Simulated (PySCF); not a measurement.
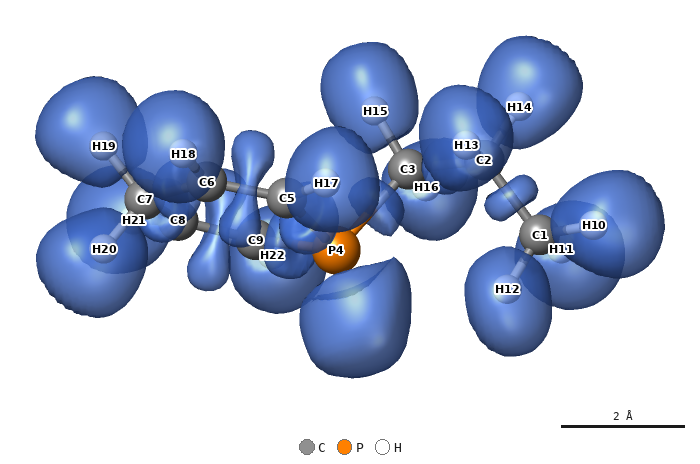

*C₈H₁₃P. Isosurface of the electron localisation function at 0.8 (blue), seen from one side. Only the valence region is drawn (cores and ρ < 0.01 e/Å³ removed).*

Geometry: PBE0-D3(BJ)/def2-SVP.

Method: CAM-B3LYP/def2-SVPD, SCF density, gas phase (PySCF).

```xyz
22

C    -3.3216    0.3344    1.1363
C    -2.5975   -0.0317   -0.1505
C    -1.3373    0.7891   -0.4115
P     0.0113    0.5198    0.8589
C     0.6881   -1.0749    0.3102
C     1.9484   -1.2733   -0.0964
C     3.0017   -0.2188   -0.2473
C     2.5163    1.1978   -0.2090
C     1.3028    1.6028    0.1857
H    -4.2220   -0.2819    1.2794
H    -3.6367    1.3904    1.1261
H    -2.6732    0.1964    2.0155
H    -2.3436   -1.1064   -0.1436
H    -3.2800    0.0991   -1.0079
H    -0.9253    0.5796   -1.4114
H    -1.5770    1.8668   -0.3768
H     0.0184   -1.9382    0.3913
H     2.2654   -2.2939   -0.3425
H     3.5476   -0.3879   -1.1940
H     3.7780   -0.3615    0.5320
H     3.2409    1.9536   -0.5345
H     1.0728    2.6742    0.1765
```

### Identify the bonds, lone pairs and shells in this picture.

At this value the surface marks out six regions between bonded C–C atoms (shared pairs), three regions between bonded C–P atoms (shared pairs), 13 regions around hydrogen nuclei and one lobe on P, pointing away from the bonds (lone pairs).

Values along some short contacts:
C–C (1.34 Å): the ELF peaks at about 0.95 between the atoms (a short, multiple covalent bond). C–P (1.81 Å): the ELF peaks at about 0.95 between the atoms (localised, covalent bonding).

The TDDFT CAM-B3LYP/def2-SVPD run behind this (22 atoms in its input) took 3.3 min of wall time on one thread of AMD EPYC 9R14, with a peak memory of 1.4 GiB. The host was shared with other jobs, which can slow a run.
